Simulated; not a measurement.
# Be2BH3: what a guessed cell relaxes into, part 3 of 3

The task: take a trial cell of Be2BH3 to zero force and stress.

DFT PBE, scalar-relativistic, plane waves, PAW. The steps go on from the part before.

**4. Full relaxation**

The end of the coarse run is made exact in the group found at a tolerance of 0.06 Å and reduced to its primitive cell.

Contents of input.yaml:

```yaml
crystal:
  lattice:
    - [2.1220899093, 0.0, 0.0]
    - [0.0, 2.1220899093, 0.0]
    - [0.0, 0.0, 7.8848617057]
  atoms:
    - { symbol: Be, position: [0.5, 0.5, 0.322214392] }
    - { symbol: Be, position: [0.5, 0.5, 0.677785608] }
    - { symbol: B, position: [0.0, 0.0, 0.5] }
    - { symbol: H, position: [0.0, 0.0, 0.8751793078] }
    - { symbol: H, position: [0.0, 0.0, 0.1248206922] }
    - { symbol: H, position: [0.0, 0.0, 0.0] }
basis:
  ecutwfc: 420
kpoints:
  mp_grid: { grid: [18, 18, 6] }
hamiltonian:
  xc: pbe
scf:
  occupations: { method: gaussian, width: 0.1 }
output:
  forces: true
  stress: true
  eigenvalues: true
  write_density: true
  write_potential: true
  elf: true
  volumetric_format: npy
relax:
  adjacent_minimum: "off"
  f_tol: 0.01
  max_steps: 80
  cell: { stress_tol: 0.05 }
```

Command:

```console
$ dft run input.yaml --threads 1 --pin off --max-ram 2048MiB --backend cpu --events-out ev --progress --plain --runs-dir out
```

The program printed:

```text
Warning: RAYON_NUM_THREADS=1 ignored (pool sized by the plan → 1); use --threads N
Engine: dft, aarch64-unknown-linux-gnu
Pseudopotentials: kind: paw
Pseudopotential: Be, paw, valence charge 2, recommended cutoff 420 eV (normal), Be.paw
Pseudopotential: B, paw, valence charge 3, recommended cutoff 420 eV (normal), B.paw
Pseudopotential: H, paw, valence charge 1, recommended cutoff 420 eV (normal), H.paw
Functional definition: PBE
  parameter kappa = 0.804
  parameter beta = 0.06672455060314922
  exchange = pbe_x(kappa = kappa, mu = beta*pi^2/3)
  correlation = pbe_c(beta = beta)
Crystal: 6 atoms, lattice volume = 35.508 Å³
Basis set: ecut = 420 eV, 687 PW (Γ), exchange–correlation on 30×30×108 points (8 copies of the dense FFT grid, shifted against one another)
Bands: 11, of which v1, the nominal top of the filled ones, is band 5 counted from 1 (4 counted from 0)
Symmetry: 16 space group operations
Space group: P4/mmm (ITA 123), of the structure as read, at distance tolerance 3.3e-5 Å
k-points: 220 of 1944
Non-local potential: Be, projectors of the file, l = 0: 2, l = 1: 2, l = 2: 1
Non-local potential: B, projectors of the file, l = 0: 2, l = 1: 2, l = 2: 1
Non-local potential: H, projectors of the file, l = 0: 2, l = 1: 1
PAW form: soft (Blöchl's): semilocal exchange-correlation on the pseudo side does not see the compensation charge
PAW one-centre angular grid: Be, 110 points (default); XC on 64 Gauss nodes
PAW one-centre angular grid: B, 110 points (default); XC on 64 Gauss nodes
PAW one-centre angular grid: H, 110 points (default); XC on 64 Gauss nodes
Initial density: superposition of atomic densities (neutral atoms: chi_scale 0, normalization atom), corrected by the library's trained network
Initial wavefunctions: pseudopotential atomic-orbital guess
Functional: x = pbe(κ = 0.804, μ = 0.2195149727645171), c = pbe(β = 0.06672455060314922)
SCF iter   1: F=—  HF=-385.766808 eV  |F-HF|=—  |Δ(HF+E_count)|=         —  Δρ=1.22e-2  dr2=3.70e-1  ethr=1.77e-3  ⟨swp⟩=5.3  Hψ=17223  notcnv=0  defer=3
preconditioner: auto → none  [metal: Δε(μ)=0.011 eV  Ē_g=11.890 eV  σ=0.100 eV  W_gap=0.06  n_scr=4 (ndim 8)  ℏωp=19.7 eV  f_vac=0.000  D(μ)=0.89/eV (n_scr^D=4)  sad-step TF]
SCF iter   2: F=—  HF=-385.757417 eV  |F-HF|=—  |Δ(HF+E_count)|=   9.39e-3  Δρ=1.05e-2  dr2=3.02e-1  ethr=1.77e-3  ⟨swp⟩=1.0  Hψ=4180  notcnv=0  defer=3
SCF iter   3: F=—  HF=-385.716322 eV  |F-HF|=—  |Δ(HF+E_count)|=   4.11e-2  Δρ=4.66e-3  dr2=4.41e-2  ethr=1.77e-3  ⟨swp⟩=1.9  Hψ=2700  notcnv=0  defer=3
SCF iter   4: F=—  HF=-385.710702 eV  |F-HF|=—  |Δ(HF+E_count)|=   5.62e-3  Δρ=7.72e-4  dr2=1.72e-4  ethr=4.41e-4  ⟨swp⟩=1.3  Hψ=3640  notcnv=0  defer=194
SCF iter   5: F=—  HF=-385.710792 eV  |F-HF|=—  |Δ(HF+E_count)|=   9.01e-5  Δρ=1.92e-4  dr2=3.36e-5  ethr=1.72e-6  ⟨swp⟩=2.1  Hψ=3186  notcnv=0  defer=212
SCF iter   6: F=—  HF=-385.710822 eV  |F-HF|=—  |Δ(HF+E_count)|=   2.93e-5  Δρ=4.38e-5  dr2=4.81e-7  ethr=3.36e-7  ⟨swp⟩=2.1  Hψ=3032  notcnv=0  defer=271
SCF iter   7: F=-385.710822 eV  HF=-385.710822 eV  |F-HF|=5.00e-9  |Δ(HF+E_count)|=   5.09e-7  Δρ=4.73e-6  dr2=7.47e-9  ethr=1.00e-9  ⟨swp⟩=12.5  Hψ=16593  notcnv=0
SCF 1 converged in 7 iterations: F = -385.710822 eV  dr2 = 7.47e-9
relax step   1: F+E_penalty+E_count = -385.71082205 eV  Δ(F+E_penalty+E_count) = +0.000e0 eV  max|allowed force component| = 1.061e-1 eV/Å  Δτ_max = 0.0000 Å  P = -0.392 GPa  Ω = 35.508 Å³  (7 SCF iters, dr2 threshold 1.00e-7 eV, accepted)
Crystal: 6 atoms, lattice volume = 35.477 Å³
Initial density: handed on by an earlier stage of this run
Initial wavefunctions: those handed on with the density
iter 1 solved again at ethr=2.82e-5 eV; its pass at ethr=3.10e-3 eV (dr2=2.82e-3 eV) is discarded
SCF iter   1: F=—  HF=-385.713559 eV  |F-HF|=—  |Δ(HF+E_count)|=         —  Δρ=1.54e-3  dr2=2.81e-3  ethr=2.82e-5  ⟨swp⟩=1.2  Hψ=16426  notcnv=0
preconditioner: auto → none  [metal: Δε(μ)=0.022 eV  Ē_g=11.924 eV  σ=0.100 eV  W_gap=0.12  n_scr=4 (ndim 8)  ℏωp=19.7 eV  f_vac=0.000  D(μ)=0.93/eV (n_scr^D=4)]
SCF iter   2: F=—  HF=-385.713130 eV  |F-HF|=—  |Δ(HF+E_count)|=   4.28e-4  Δρ=5.44e-4  dr2=7.26e-5  ethr=2.81e-5  ⟨swp⟩=1.0  Hψ=2420  notcnv=0
SCF iter   3: F=—  HF=-385.713149 eV  |F-HF|=—  |Δ(HF+E_count)|=   1.84e-5  Δρ=1.99e-4  dr2=9.38e-6  ethr=7.26e-7  ⟨swp⟩=1.3  Hψ=2636  notcnv=0
iter 4 did not close the SCF: its close was put off for the readings that it lacked (scf_convergence_deferred on its scf_iter line)
SCF iter   4: F=-385.713148 eV  HF=-385.713148 eV  |F-HF|=2.05e-10  |Δ(HF+E_count)|=   1.22e-6  Δρ=1.31e-5  dr2=5.10e-8  ethr=9.38e-8  ⟨swp⟩=2.2  Hψ=3119  notcnv=0
iter 5 did not close the SCF: its close was put off for the readings that it lacked (scf_convergence_deferred on its scf_iter line)
SCF iter   5: F=-385.713148 eV  HF=-385.713148 eV  |F-HF|=1.29e-9  |Δ(HF+E_count)|=   1.63e-8  Δρ=2.30e-6  dr2=3.10e-9  ethr=5.10e-10  ⟨swp⟩=2.5  Hψ=3511  notcnv=0
SCF iter   6: F=-385.713148 eV  HF=-385.713148 eV  |F-HF|=3.81e-11  |Δ(HF+E_count)|=  4.56e-11  Δρ=4.01e-7  dr2=7.89e-11  ethr=3.10e-11  ⟨swp⟩=4.8  Hψ=10357  notcnv=0
SCF 2 converged in 6 iterations: F = -385.713148 eV  dr2 = 7.89e-11
relax step   2: F+E_penalty+E_count = -385.71314761 eV  Δ(F+E_penalty+E_count) = -2.326e-3 eV  max|allowed force component| = 7.941e-2 eV/Å  Δτ_max = 0.0098 Å  P = -0.298 GPa  Ω = 35.477 Å³  energy of the carried Pulay correction = +4.872e-5 eV  (6 SCF iters, dr2 threshold 6.00e-7 eV, accepted)
Crystal: 6 atoms, lattice volume = 35.501 Å³
iter 1 solved again at ethr=6.33e-5 eV; its pass at ethr=3.10e-3 eV (dr2=6.33e-3 eV) is discarded
SCF iter   1: F=—  HF=-385.715617 eV  |F-HF|=—  |Δ(HF+E_count)|=         —  Δρ=1.87e-3  dr2=6.35e-3  ethr=6.33e-5  ⟨swp⟩=1.1  Hψ=17015  notcnv=0
preconditioner: auto → none  [metal: Δε(μ)=0.021 eV  Ē_g=11.942 eV  σ=0.100 eV  W_gap=0.12  n_scr=4 (ndim 8)  ℏωp=19.7 eV  f_vac=0.000  D(μ)=0.80/eV (n_scr^D=4)]
SCF iter   2: F=—  HF=-385.714462 eV  |F-HF|=—  |Δ(HF+E_count)|=   1.15e-3  Δρ=3.92e-4  dr2=5.23e-5  ethr=6.33e-5  ⟨swp⟩=1.1  Hψ=2445  notcnv=0
SCF iter   3: F=—  HF=-385.714487 eV  |F-HF|=—  |Δ(HF+E_count)|=   2.48e-5  Δρ=1.67e-4  dr2=7.34e-6  ethr=5.23e-7  ⟨swp⟩=1.9  Hψ=2944  notcnv=0
iter 4 did not close the SCF: its close was put off for the readings that it lacked (scf_convergence_deferred on its scf_iter line)
SCF iter   4: F=-385.714487 eV  HF=-385.714487 eV  |F-HF|=8.42e-8  |Δ(HF+E_count)|=   3.22e-7  Δρ=1.89e-5  dr2=1.41e-7  ethr=7.34e-8  ⟨swp⟩=2.1  Hψ=3516  notcnv=0
iter 5 did not close the SCF: its close was put off for the readings that it lacked (scf_convergence_deferred on its scf_iter line)
SCF iter   5: F=-385.714487 eV  HF=-385.714487 eV  |F-HF|=1.77e-8  |Δ(HF+E_count)|=   2.34e-8  Δρ=5.72e-6  dr2=2.28e-8  ethr=1.41e-9  ⟨swp⟩=2.2  Hψ=3404  notcnv=0
SCF iter   6: F=-385.714487 eV  HF=-385.714487 eV  |F-HF|=3.63e-10  |Δ(HF+E_count)|=   7.04e-9  Δρ=1.18e-6  dr2=5.68e-10  ethr=2.28e-10  ⟨swp⟩=5.3  Hψ=11252  notcnv=0
the search or the solves at the SCF's close seem to have found levels that the self-consistency loop had missed (the run counts 2). By its estimate they hold under 1e-12 electrons; where the run keeps them, the occupations were computed again with them
SCF 3 converged in 6 iterations: F = -385.714487 eV  dr2 = 5.68e-10
relax step   3: F+E_penalty+E_count = -385.71448721 eV  Δ(F+E_penalty+E_count) = -1.340e-3 eV  max|allowed force component| = 2.501e-2 eV/Å  Δτ_max = 0.0131 Å  P = -0.023 GPa  Ω = 35.501 Å³  energy of the carried Pulay correction = +9.949e-6 eV  (6 SCF iters, dr2 threshold 6.00e-7 eV, accepted)
[... 13 lines left out ...]
relax step   4: F+E_penalty+E_count = -385.71459707 eV  Δ(F+E_penalty+E_count) = -1.099e-4 eV  max|allowed force component| = 9.466e-3 eV/Å  Δτ_max = 0.0048 Å  P = +0.133 GPa  Ω = 35.530 Å³  energy of the carried Pulay correction = -3.509e-5 eV  (6 SCF iters, dr2 threshold 4.27e-7 eV, accepted)
[... 13 lines left out ...]
relax step   5: F+E_penalty+E_count = -385.71459525 eV  Δ(F+E_penalty+E_count) = +1.826e-6 eV  max|allowed force component| = 1.969e-3 eV/Å  Δτ_max = 0.0008 Å  P = -0.012 GPa  Ω = 35.563 Å³  energy of the carried Pulay correction = -8.716e-5 eV  (6 SCF iters, dr2 threshold 3.07e-7 eV, accepted)
[... 13 lines left out ...]
relax step   6: F+E_penalty+E_count = -385.71473424 eV  Δ(F+E_penalty+E_count) = -1.390e-4 eV  max|allowed force component| = 1.839e-3 eV/Å  Δτ_max = 0.0000 Å  P = -0.010 GPa  Ω = 35.563 Å³  stress off target by 6.00e-2 GPa  SCF on the basis re-selected at this cell (its energy is not comparable with the rows above)  (6 SCF iters)
[... 13 lines left out ...]
relax step   7: F+E_penalty+E_count = -385.71474059 eV  Δ(F+E_penalty+E_count) = -6.350e-6 eV  max|allowed force component| = 5.070e-4 eV/Å  Δτ_max = 0.0002 Å  P = +0.002 GPa  Ω = 35.560 Å³  energy of the carried Pulay correction = +4.757e-6 eV  (6 SCF iters, accepted)
iter 1 solved again at ethr=2.81e-7 eV; its pass at ethr=3.10e-3 eV (dr2=2.81e-5 eV) is discarded
SCF iter   1: F=—  HF=-385.714709 eV  |F-HF|=—  |Δ(HF+E_count)|=         —  Δρ=3.04e-6  dr2=2.60e-9  ethr=2.81e-7  ⟨swp⟩=2.7  Hψ=22830  notcnv=0
eigensolver tolerance schedule: the retry pair's looser diagonalisation over-reported the residual by 10775.32 of it (diagonalisation noise at 39.92 of the residual, at the tolerance the schedule requests for it); recorded, not acted on — ethr = c·dr2/N_el stays at c = 1.0e-1
SCF iter   2: F=—  HF=-385.714745 eV  |F-HF|=—  |Δ(HF+E_count)|=   3.61e-5  Δρ=1.92e-6  dr2=1.12e-9  ethr=2.60e-11  ⟨swp⟩=3.1  Hψ=4547  notcnv=0
SCF iter   3: F=—  HF=-385.714745 eV  |F-HF|=—  |Δ(HF+E_count)|=  3.55e-10  Δρ=1.28e-6  dr2=4.00e-10  ethr=1.12e-11  ⟨swp⟩=1.0  Hψ=2420  notcnv=0
SCF iter   4: F=—  HF=-385.714745 eV  |F-HF|=—  |Δ(HF+E_count)|=  3.24e-10  Δρ=6.58e-7  dr2=9.23e-11  ethr=4.00e-12  ⟨swp⟩=2.0  Hψ=3188  notcnv=0
iter 5 did not close the SCF: its close was put off for the readings that it lacked (scf_convergence_deferred on its scf_iter line)
SCF iter   5: F=-385.714745 eV  HF=-385.714745 eV  |F-HF|=5.40e-12  |Δ(HF+E_count)|=  1.50e-10  Δρ=1.52e-7  dr2=6.22e-12  ethr=1.00e-12  ⟨swp⟩=2.3  Hψ=3237  notcnv=0
SCF iter   6: F=-385.714745 eV  HF=-385.714745 eV  |F-HF|=2.10e-12  |Δ(HF+E_count)|=  4.77e-12  Δρ=9.50e-8  dr2=2.41e-12  ethr=1.00e-12  ⟨swp⟩=3.3  Hψ=8097  notcnv=0
SCF 8 converged in 6 iterations: F = -385.714745 eV  dr2 = 2.41e-12
relax step   8: F+E_penalty+E_count = -385.71474507 eV  Δ(F+E_penalty+E_count) = -4.473e-6 eV  max|allowed force component| = 5.205e-4 eV/Å  Δτ_max = 0.0000 Å  P = +0.002 GPa  Ω = 35.560 Å³  stress off target by 3.00e-3 GPa  SCF on the basis re-selected at this cell (its energy is not comparable with the rows above)  (6 SCF iters)
basis re-selected at this cell: Δ(F+E_penalty+E_count) = -4.473e-6 eV, ΔP = +0.000 GPa vs the last step (what re-selecting the basis moved, of the pressure what is left beyond the Pulay correction that the steps carried, after the strain that the cell walked since its last selection, with what the two solves' SCF thresholds leave and, on support functions, any second-order correction that the steps lacked; it is no measure of the basis error at this ecutwfc). This SCF's stress stands 3.00e-3 GPa from its target on what of the cell is left free (relax.cell.stress_tol is 5.00e-2 GPa) and its largest allowed force component is 5.20e-4 eV/Å (relax.f_tol is 1.00e-2 eV/Å): within both
SCF converged after 6 iterations
Free energy (F): -385.714745 eV
Harris-Foulkes:  -385.714745 eV  (|F-HF|=2.10e-12)
Internal energy: -385.710571 eV  (E = F + TS)
E sigma→0 (E₀):  -385.712658 eV
Entropy (-TS):   -0.004174 eV (-0.696 meV/atom)
Fermi energy:    6.658548 eV
--- Per-component energies (eV) ---
  E_band       = 0.297766
  E_kinetic    = 130.591915
  E_local      = -115.945088  (includes V_loc(G=0)·N_el)
  E_nonlocal   = 23.961425
  E_hartree    = 41.425718
  E_xc         = -98.198206
  E_vxc        = -114.147344  (∫ρ·V_xc dr)
  E_paw        = -198.874489  (= ΣΔE_a)
  E_vpaw       = -7.011225  (= ΣTr[D̂ρ^β])
  E_aug_tail   = -0.003349  (compensation charges beyond the density's cutoff)
  E_ewald      = -168.668499
  E_smearing   = -0.004174  (= −TS)
  E_closure    = -0.000000  (closes the sum)
  Σ components = -385.714745   (vs F -385.714745, Δ=0.00e0)
--- Forces (eV/Å), atoms counted from 1 ---
  atom   1  Be     0.00000000    -0.00000000     0.00052045
  atom   2  Be    -0.00000000     0.00000000    -0.00052045
  atom   3  B     -0.00000000    -0.00000000     0.00000000
  atom   4  H      0.00000000    -0.00000000    -0.00012591
  atom   5  H     -0.00000000     0.00000000     0.00012591
  atom   6  H      0.00000000    -0.00000000     0.00000000
  max |Σ_I F_I| component: 2.71e-20 eV/Å
--- Stress (GPa, compression-positive) ---
        0.001167      -0.000000       0.000000
       -0.000000       0.001167      -0.000000
        0.000000      -0.000000       0.003001
  P = ⅓ Tr σ = 0.0018 GPa (0.018 kbar)
--- Band table (eV; the first three rows and the last of 220) ---
  k-point 0: bands = ["-8.6716", "-5.0741", "-3.8857", "0.4150", "2.7717", "10.8385", "13.8376", "13.8376", "14.7339", "20.6786", "20.6786"]
  k-point 1: bands = ["-8.6671", "-5.2158", "-3.5953", "-0.1133", "3.3741", "10.0931", "13.8376", "13.8376", "15.6016", "20.6754", "20.6754"]
  k-point 2: bands = ["-8.6580", "-5.4160", "-2.9597", "-1.0418", "4.4586", "8.7970", "13.8378", "13.8378", "17.3116", "20.6688", "20.6688"]
  k-point 219: bands = ["1.8376", "1.8376", "2.5421", "6.7027", "7.5193", "7.5193", "8.5152", "9.1874", "9.2599", "12.0137", "12.0137"]
--- Relaxed structure (6 steps of the walk, 6 accepted, 2 SCFs on fresh bases) ---
  F+E_penalty+E_count = -385.71474507 eV   max|allowed force component| = 5.205e-4 eV/Å   (the final SCF, on the basis selected at the relaxed cell)
  cell:  # Å, volume = 35.5596 Å³
    - [2.130447996920324, 2.797775763451069e-33, 1.7781419296600126e-32]
    - [2.797775763451069e-33, 2.130447996920324, -4.896107586039371e-33]
    - [6.606884631528433e-32, -1.8192033731918325e-32, 7.834572299535014]
  atoms:
    - { symbol: Be, position: [0.49999999999999994, 0.49999999999999994, 0.3248822308132593] }
    - { symbol: Be, position: [0.49999999999999994, 0.49999999999999994, 0.6751177691867406] }
    - { symbol: B, position: [-1.9524012063004133e-33, 8.170133572449484e-35, 0.5] }
    - { symbol: H, position: [7.822633315187363e-35, 1.013770144778894e-34, 0.8738536940212799] }
    - { symbol: H, position: [5.79587222386813e-33, 1.1272154997534266e-34, 0.12614630597872006] }
    - { symbol: H, position: [3.008406849934896e-34, -5.155707323796853e-34, -2.2917378747465966e-20] }
```

Wall time 41 s (1 thread of Arm Neoverse V2, shared host); peak memory 0.37 GiB.

Step by step:

```
step  E - E(step 1) (eV/cell)  largest force component (eV/Å)  pressure (GPa)  volume (Å³)
   1                   0.0000                          0.1061           -0.39        35.51
   2                  -0.0023                          0.0794           -0.30        35.48
   3                  -0.0037                          0.0250           -0.02        35.50
   4                  -0.0038                          0.0095            0.13        35.53
   5                  -0.0038                          0.0020           -0.01        35.56
   6                  -0.0039                          0.0018           -0.01        35.56
   7                  -0.0039                          0.0005            0.00        35.56
   8                  -0.0039                          0.0005            0.00        35.56
```

Step 1 is the start. Steps 6, 8 each repeat the geometry before them on a plane-wave basis chosen anew, so the energy can jump there without any move.

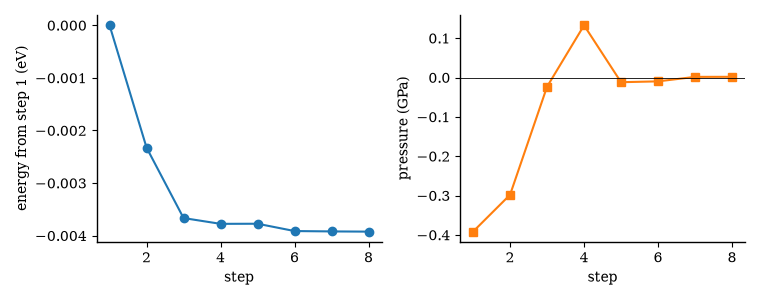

Energy and pressure along the relaxation.

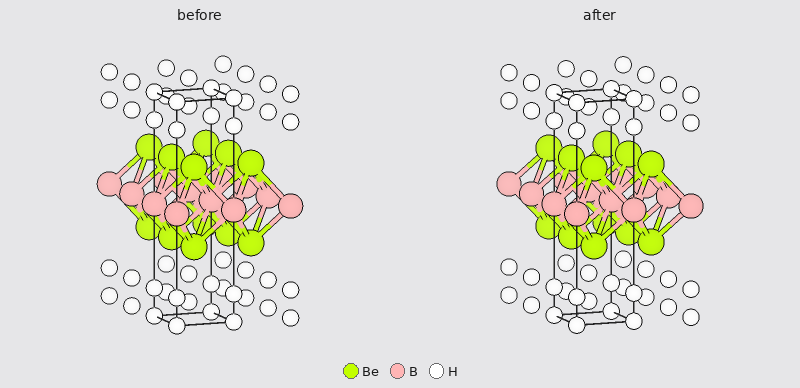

The structure before (left) and after (right) the relaxation, drawn at the same scale. The change is too small to see at this scale.

|  | before | after | change |
| --- | --- | --- | --- |
| a (Å) | 2.122 | 2.130 | +0.4 % |
| b (Å) | 2.122 | 2.130 | +0.4 % |
| c (Å) | 7.885 | 7.835 | -0.6 % |
| volume (Å³/atom) | 5.92 | 5.93 | +0.1 % |
| shortest distance (Å) | 0.984 | 0.988 | +0.4 % |
| space group (0.01 Å) | P4/mmm | P4/mmm | same |

The run keeps the 16 symmetry operations of the start, so it could not have lowered the symmetry.

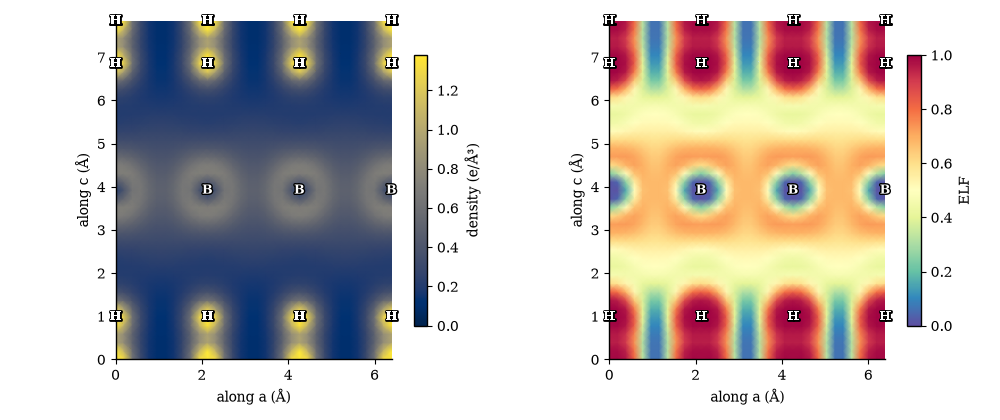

Density (left) and ELF (right) in a lattice plane of the grid's cell (edges 2.13 and 7.83 Å, at 0.000 of the third edge), which holds B and H. Only atoms in the plane are labelled; the density scale stops at 1.38 e/Å³. Both are smooth fields of the valence electrons: close to the nuclei they are not physical.

Outside the cores ELF peaks at 1.00 at H; 0.73 beside B, off the lines to its neighbours, 0.9 Å from B; 0.68 on the B–B line, 1.0 Å from B.

**5. What came out**

This closing draws on all 3 parts. Changes of volume or cell count from the first structure of part 1.

| quantity | value |
| --- | --- |
| symmetry at the end (tolerance 0.05 Å) | space group P4/mmm (No. 123) |
| conventional cell | a = 2.130 Å, b = 2.130 Å, c = 7.835 Å, α = 90.00°, β = 90.00°, γ = 90.00° |
| volume | 5.93 Å³/atom |
| energy over the elements (uncorrected; H, N, O, F and Cl as molecules) | +0.56 eV/atom |
| gap on the mesh | none (metal) |

**Reading.** The space group P4/mmm (No. 123) is kept, and the volume per atom shrinks by 35.5 % from the first guess. With a positive formation energy it can't be a ground state. No finished test with a distortion of lower symmetry is shown, so the end may be a saddle point.
